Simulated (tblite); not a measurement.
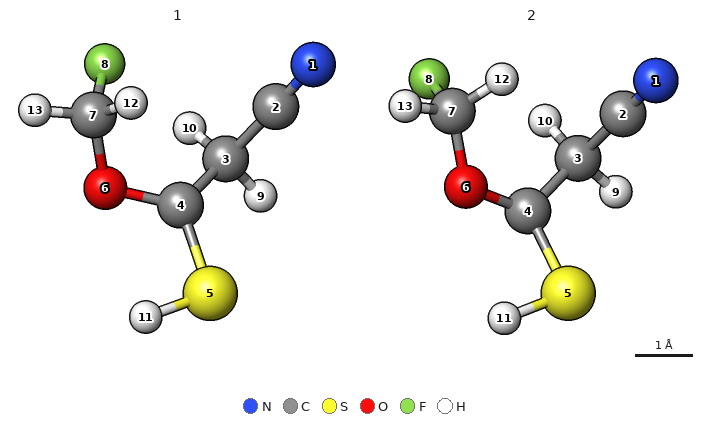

Two geometries of C4H5FNOS (multiplicity 2), drawn at one scale. One is the start of a relaxation, the other its converged end. Style: ball-and-stick. Shown at a tilt.

Level of theory: GFN2-xTB geometry optimisation, gas phase in tblite 0.8.0. 

Question: Which one is relaxed?

Answer: Structure 2 is the relaxed one. After 101 geometry steps the energy has fallen by 22.1 kJ/mol. The atom that moves furthest after the best rigid fit is H12 (0.78 Å). Largest moves by element: H 0.78 Å, F 0.64 Å, N 0.53 Å, O 0.34 Å, C 0.26 Å, S 0.10 Å. Near-neighbour distances that change, for instance: O6–C7 1.422 → 1.372 Å, C7–F8 1.350 → 1.374 Å, C2–C3 1.472 → 1.449 Å, C4–S5 1.725 → 1.746 Å. Among the angles between lasting bonds that change: C4–O6–C7 113.5° → 120.3°, C3–C4–O6 119.0° → 123.0°, C3–C4–S5 121.2° → 117.4°.

Cost: the GFN2-xTB geometry optimisation behind this (13 atoms in its input) needed 0.57 s (wall time) on one thread of Arm Neoverse V1, with a peak memory of 0.18 GiB. The host was shared with other jobs.
